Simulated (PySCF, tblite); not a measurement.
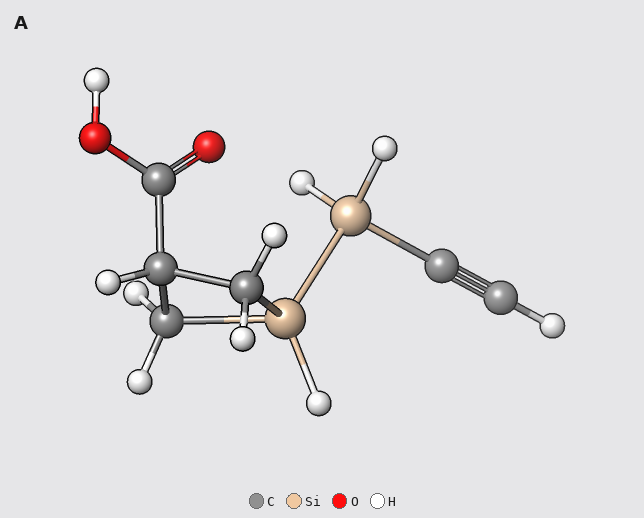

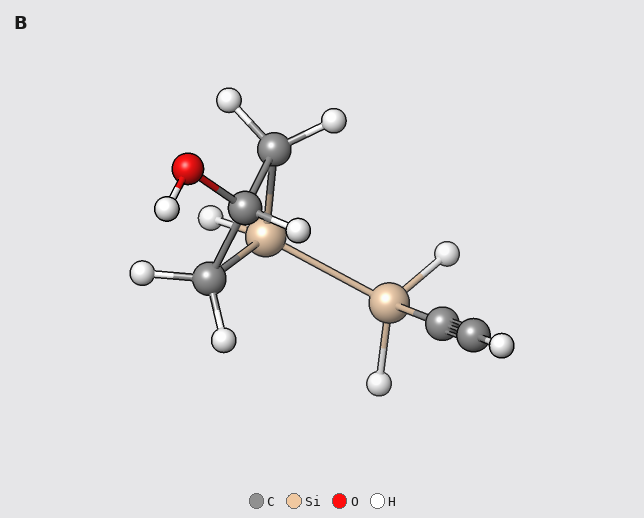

Two related species, optimised with GFN2-xTB; properties computed with PySCF 2.14.0. Both: charge 0, singlet.

Identify both.

A is C6H10O2Si2 (C#C[SiH2][Si@H]1C[C@@H](C(=O)O)C1), B is C5H10OSi2 (C#C[SiH2][Si@H]1C[C@H](O)C1).

Compare them. With PBE0/pcSseg-1: dipole moment (D), HOMO–LUMO gap (eV), HOMO energy (Kohn–Sham orbital) (eV).

| quantity | A | B |
| --- | --- | --- |
| dipole moment (D) | 2.16 | 1.34 |
| HOMO–LUMO gap (eV) | 6.84 | 6.99 |
| HOMO energy (Kohn–Sham orbital) (eV) | −7.45 | −7.36 |

Each is one conformer, and GFN2-xTB frequency runs at these geometries show minima.

The geometry is semi-empirical. Around Si such bond lengths and angles can be off by a tenth of an ångström or more and by several degrees, and values that hang on the shape move with them.

Cost: 4 timed runs behind this (inputs of 18 to 20 atoms) needed 1.3 to 96 s of wall time each, on one thread of Arm Neoverse N1. The hosts were shared with other jobs, which can slow a run.
